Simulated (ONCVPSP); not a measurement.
# Pseudopotential generation for C: ONCV, PBEsol

Task: generate the file, and judge it by its errors in other configurations, its logarithmic derivatives, its ghosts and its cutoff.

Method: ONCVPSP 4.0.1.1 (patched build), PBEsol, scalar-relativistic.

## 1. The atom and the settings

The settings as typed:

* element: carbon (C, Z = 6)
* type: optimised norm-conserving Vanderbilt (ONCV)
* frozen core: [He]
* valence charge: 4
* reference configuration: 2s2 2p2
* partial waves: 2s: rc 1.25 bohr, ncon 4, nbas 8, qcut 4.4 1/bohr, 2 projectors, debl 2.4 Ha; 2p: rc 2.75 bohr, ncon 4, nbas 9, qcut 6.2 1/bohr, 2 projectors, debl 2.4 Ha; d scattering state at 0.26 Ha: rc 2.80 bohr, ncon 4, nbas 7, qcut 3.5 1/bohr, 2 projectors, debl 2.3 Ha
* local potential: polynomial inside 0.85 bohr (lpopt 5, dvloc0 2 Ha)
* core correction: Teter function, fcfact 4.25, rcfact 1

## 2. Generation

C.dat reads:

```
# ATOM AND REFERENCE CONFIGURATION
# atsym  z   nc   nv     iexc    psfile
  C 6.00    1    2  -116133      upf
#
#   n    l    f
    1    0    2.00
    2    0    2.00
    2    1    2.00
#
# PSEUDOPOTENTIAL AND OPTIMIZATION
# lmax
    2
#
#   l,   rc,      ep,       ncon, nbas, qcut
    0    1.25    0.00    4    8    4.40
    1    2.75    0.00    4    9    6.20
    2    2.80    0.26    4    7    3.50
#
# LOCAL POTENTIAL
# lloc, lpopt,  rc(5),   dvloc0
    4    5    0.85    2.00
#
# VANDERBILT-KLEINMAN-BYLANDER PROJECTORs
# l, nproj, debl
    0    2    2.40
    1    2    2.40
    2    2    2.30
#
# MODEL CORE CHARGE
# icmod, fcfact, rcfact
    3    4.25    1.00
#
# LOG DERIVATIVE ANALYSIS
# epsh1, epsh2, depsh
   -2.00    5.00    0.02
#
# OUTPUT GRID
# rlmax, drl
    6.00    0.01
#
# TEST CONFIGURATIONS
# ncnf
    4
# nvcnf
#   n    l    f
    2
    2    0    2.00
    2    1    1.00
#
    2
    2    0    2.00
    2    1    0.00
#
    2
    2    0    1.00
    2    1    0.00
#
    2
    2    0    1.00
    2    1    2.00
#
```

Started as:

```
$ oncvpsp.x < C.dat > C.out
```

The output, C.out (without the consistency checks and plot data):

```text
ONCVPSP  (Optimized Norm-Conservinng Vanderbilt PSeudopotential)
scalar-relativistic version 4.0.1.1, modified

#   n    l    f        energy (Ha)
    1    0    2.00    -9.9974744E+00
    2    0    2.00    -5.0156560E-01
    2    1    2.00    -1.9233060E-01

Reference configufation results
  iterations    25
  all-electron total energy (Ha)   -3.75933575D+01

Begin loop to  construct optimized pseudo wave functions
and semi-local pseudopoentials for all angular momenta

   Wellstate for l =  0  n =  4
     eigenvalue =   1.8984
     asymptotic potential =   2.3984
     half-point radius =  3.6156

Calculating optimized projector #   1

 for l=   0

    Fraction of norm inside rc  0.366047
    Optimizing pswf for qcut=   4.39 a_B^-1,  ecut=   9.62 Ha
    Residual kinetic energy error=  7.08D-03 Ha

    Energy error per electron        Cutoff
         Ha          eV             Ha
         0.01000     0.27211        8.41
         0.00100     0.02721       53.30
         0.00010     0.00272      107.08
         0.00001     0.00027      125.70

Calculating optimized projector #   2

 for l=   0

    Fraction of norm inside rc  0.085183
    Optimizing pswf for qcut=   4.39 a_B^-1,  ecut=   9.62 Ha
    Residual kinetic energy error=  8.57D-03 Ha

    Energy error per electron        Cutoff
         Ha          eV             Ha
         0.01000     0.27211        9.12
         0.00100     0.02721       21.41
         0.00010     0.00272       61.34
         0.00001     0.00027      138.39

   Wellstate for l =  1  n =  5
     eigenvalue =   2.2077
     asymptotic potential =   2.7077
     half-point radius =  4.8529

Calculating optimized projector #   1

 for l=   1

    Fraction of norm inside rc  0.848580
    Optimizing pswf for qcut=   6.20 a_B^-1,  ecut=  19.23 Ha
    Residual kinetic energy error=  1.83D-09 Ha

    Energy error per electron        Cutoff
         Ha          eV             Ha
         0.01000     0.27211        7.59
         0.00100     0.02721       10.33
         0.00010     0.00272       12.62
         0.00001     0.00027       14.45

Calculating optimized projector #   2

 for l=   1

    Fraction of norm inside rc  0.221449
    Optimizing pswf for qcut=   6.20 a_B^-1,  ecut=  19.23 Ha
    Residual kinetic energy error=  4.15D-07 Ha

    Energy error per electron        Cutoff
         Ha          eV             Ha
         0.01000     0.27211       10.46
         0.00100     0.02721       13.07
         0.00010     0.00272       15.30
         0.00001     0.00027       16.95

   Wellstate for l =  2  n =  3
     eigenvalue =   0.2600
     asymptotic potential =   0.7600
     half-point radius =  6.6909

   Wellstate for l =  2  n =  6
     eigenvalue =   2.5600
     asymptotic potential =   3.0600
     half-point radius =  5.4758

Calculating optimized projector #   1

 for l=   2

    Fraction of norm inside rc  0.139160
    Optimizing pswf for qcut=   3.49 a_B^-1,  ecut=   6.10 Ha
    Residual kinetic energy error=  2.51D-05 Ha

    Energy error per electron        Cutoff
         Ha          eV             Ha
         0.01000     0.27211        1.27
         0.00100     0.02721        3.21
         0.00010     0.00272        4.98
         0.00001     0.00027        9.29

Calculating optimized projector #   2

 for l=   2

    Fraction of norm inside rc  0.205088
    Optimizing pswf for qcut=   3.49 a_B^-1,  ecut=   6.10 Ha
    Residual kinetic energy error=  1.43D-02 Ha

    Energy error per electron        Cutoff
         Ha          eV             Ha
         0.01000     0.27211        6.62
         0.00100     0.02721       16.24
         0.00010     0.00272       27.88
         0.00001     0.00027       31.41

Construct Vanderbilt / Kleinmman-Bylander projectors

B matrix Hermiticity error, ll=   0
   1   2   -9.2326E-05

  Orthonormal projector coefficients  7.6131E+00  2.9745E+00

B matrix Hermiticity error, ll=   1
   1   2    1.9414E-05

  Orthonormal projector coefficients -9.2741E-01 -5.2907E-01

B matrix Hermiticity error, ll=   2
   1   2    7.6958E-07

  Orthonormal projector coefficients  9.5249E+01 -8.3666E-01

Model core correction analysis
  based on d2Exc/dn_idn_j

d2excae - all-electron derivatives

   -5.004443D-02   -4.286512D-02
   -4.286881D-02   -4.054917D-02

d2excps - pseudofunction derivatives with no core correction

   -5.031641D-02   -4.447866D-02
   -4.448035D-02   -4.155267D-02

rms 2nd derivative error    1.253151E-03

rmatch, rhocmatch    0.5853    2.1358

Teter function model core charge with specified parameters

d2excps - pseudofunction derivatives with core correction

   -4.967470D-02   -4.454905D-02
   -4.455101D-02   -4.169313D-02

rms 2nd derivative error    1.333301E-03

Pseudoatom total energy   -5.287508

Diagnostic tests using Vanderbilt-Kleinman-Bylander pseudopotentials
  1 or more projectors used as specified by nproj input data

   l    rcore       rmatch      e in        delta e   norm test  slope test

   0   1.2512710   1.2892623  -0.5015656  -0.0000049   1.0000270   1.0000751
   0   1.2512710   1.2892623   1.8984344   0.0000017   1.0001588   1.0001588

   1   2.7560356   2.8397148  -0.1923306  -0.0000002   1.0000055   1.0000080
   1   2.7560356   2.8397148   2.2076694   0.0000018   1.0000084   1.0000084

   2   2.8059425   2.8911369   0.2600000   0.0000013   1.0000005   1.0000005
   2   2.8059425   2.8911369   2.5600000   0.0000235   1.0000023   1.0000023

 Testing for bound ghosts
   n   l    E NL Schr. Eq   E Basis Diag.   E Cutoff

   1   0       -0.501571       -0.481622    166.51

   2   1       -0.192331       -0.192163     52.04

 Testing for highly-localized positive-energy ghosts
       l    <radius>/rc     E Basis Diag.   E Cutoff

       2        0.398202      104.825729     32.44  WARNING - GHOST(+)

Test configuration 0

   n   l     f        eae           eps        diff
   1   0  2.0000   -9.99747441
   2   0  2.0000   -0.50156560   -0.50157053   -4.93D-06
   2   1  2.0000   -0.19233060   -0.19233081   -2.12D-07

    Total energies and differences
      AE_ref= -3.75933575D+01  AE_tst= -3.75933575D+01  dif=  0.00D+00
      PS_ref= -5.28750770D+00  PS_tst= -5.28750770D+00  dif=  0.00D+00
      PSP excitation error=  0.00D+00

Test configuration 1

   n   l     f        eae           eps        diff
   1   0  2.0000  -10.54785737
   2   0  2.0000   -0.94151944   -0.93790593    3.61D-03
   2   1  1.0000   -0.62131130   -0.61264170    8.67D-03

    Total energies and differences
      AE_ref= -3.75933575D+01  AE_tst= -3.71968820D+01  dif=  3.96D-01
      PS_ref= -5.28750770D+00  PS_tst= -4.89410167D+00  dif=  3.93D-01
      PSP excitation error=  3.07D-03

Test configuration 2

   n   l     f        eae           eps        diff
   1   0  2.0000  -11.28617539
   2   0  2.0000   -1.47651988   -1.45669040    1.98D-02

    Total energies and differences
      AE_ref= -3.75933575D+01  AE_tst= -3.63142155D+01  dif=  1.28D+00
      PS_ref= -5.28750770D+00  PS_tst= -4.03281404D+00  dif=  1.25D+00
      PSP excitation error=  2.44D-02

Test configuration 3

   n   l     f        eae           eps        diff
   1   0  2.0000  -12.14149460
   2   0  1.0000   -2.05186602   -2.02463721    2.72D-02

    Total energies and differences
      AE_ref= -3.75933575D+01  AE_tst= -3.45515773D+01  dif=  3.04D+00
      PS_ref= -5.28750770D+00  PS_tst= -2.29352291D+00  dif=  2.99D+00
      PSP excitation error=  4.78D-02

Test configuration 4

   n   l     f        eae           eps        diff
   1   0  2.0000  -10.55760022
   2   0  1.0000   -0.94549462   -0.95081885   -5.32D-03
   2   1  2.0000   -0.62531636   -0.62490494    4.11D-04

    Total energies and differences
      AE_ref= -3.75933575D+01  AE_tst= -3.68766818D+01  dif=  7.17D-01
      PS_ref= -5.28750770D+00  PS_tst= -4.56850685D+00  dif=  7.19D-01
      PSP excitation error= -2.33D-03
```

It took 3.9 s on 1 thread of AMD EPYC 7B13, shared host.

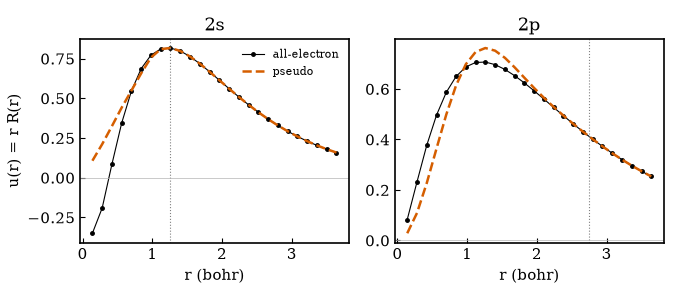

Bound waves of the atom and their pseudo partners (2s, 2p), with the matching radii dotted. The curves join 26 sampled radii.

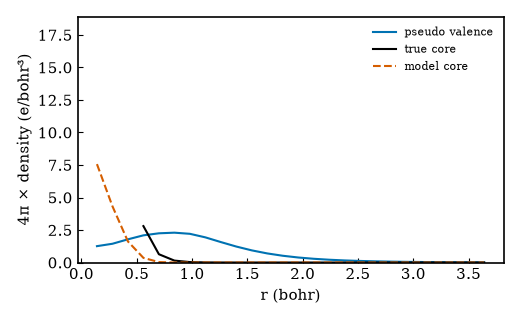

Valence density, true core and model core. The true core is left out near the nucleus, where the program caps it.

## 3. The configuration tests of the same run

Energies count from the reference configuration 2s2 2p2; the error is all-electron less pseudo.

```csv
valence configuration,charge,ΔE all-electron (eV),error AE − PS (meV)
2s2 2p1,+1,10.789,+84
2s2 2p0,+2,34.806,+664
2s1 2p0,+3,82.771,+1301
2s1 2p2,+1,19.502,-63
```

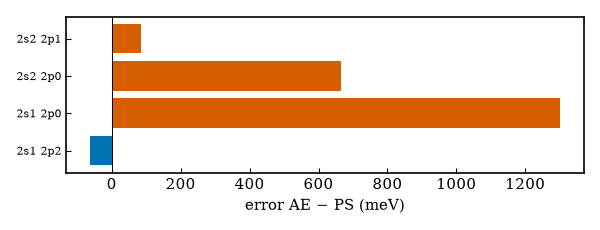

Error of the potential in each test configuration.

## 4. Does it scatter like the atom?

Taken from the files of the generation run. The phase is arctan(r·R′/R) of the radial function R, unwrapped, with energies in Ha. A pole is an energy at which the radial function vanishes at the test radius. The pseudo phase is shifted by a multiple of π to meet the all-electron one at the reference energy. Levels narrower than the energy grid can be missing from the poles. The last column is the largest difference on the grid between −0.5 and +0.5 Ha.

| channel | radius (bohr) | reference (Ha) | poles AE | poles PS | window around the reference with phases within 0.05 rad (Ha) | largest difference near zero (rad) |
| --- | --- | --- | --- | --- | --- | --- |
| s | 1.27 | -0.50 | 2.74 | 2.74 | the whole range | 0.000 |
| p | 2.79 | -0.19 | -0.04, 1.94 | -0.04, 1.94 | below 3.1 | 0.009 |
| d | 2.84 | 0.26 | 1.30, 3.90 | 1.31, 4.07 | below 4.6 | 0.001 |

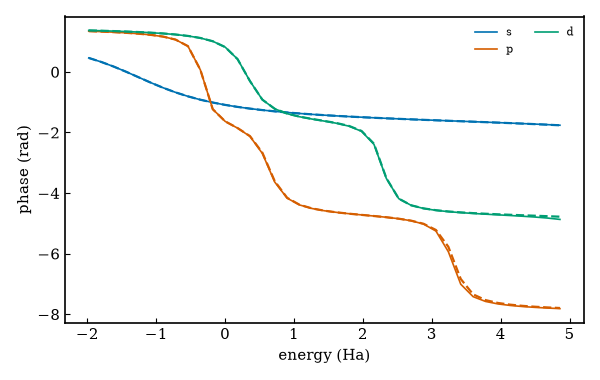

All-electron (solid) and pseudo (dashed) phases against energy.

## 5. Convergence and ghost test

Read off the output, the cutoffs (Ha) at which the residual kinetic energy of the hardest occupied pseudo-wave falls to 1 and 0.1 mHa per electron: 53 Ha and 107 Ha.

The program's own ghost test: no bound ghost flagged; GHOST(+) flagged for d at 2852.5 eV.

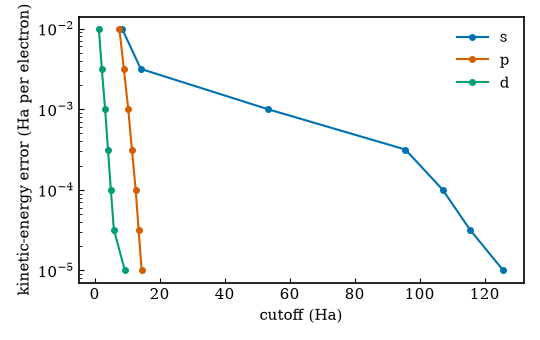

Convergence profile of the first projector's wave in each channel.

## 6. What came out

| quantity | value |
| --- | --- |
| cutoffs for 1 and 0.1 mHa per electron, occupied waves | 53 Ha and 107 Ha |
| bound ghosts | none found |
| GHOST(+) flags | none at low energy (1 near or above the test basis's cutoff) |
| largest test error (AE − PS) | +1301 meV, for 2s1 2p0 |
| largest phase difference near zero energy, channels read | 0.009 rad |
| rms error of d²Exc/dn², without and with the model core | 1.25 and 1.33 mHa |

**Reading.** By total energies transferability is poor: the largest error is 1301 meV on 82.8 eV, for 2s1 2p0. That test lies far up in energy; among those under 40 eV, nearer to bonding, the largest error is 664 meV. It counts as hard, with 53 Ha needed at the looser tolerance. At the looser tolerance the 2s wave is the slowest; 2p needs 10 Ha. The program's ghost test flags no bound state. Near zero energy the phases of the channels with partial waves agree within 0.009 rad. All of this concerns the isolated atom, not yet a solid.
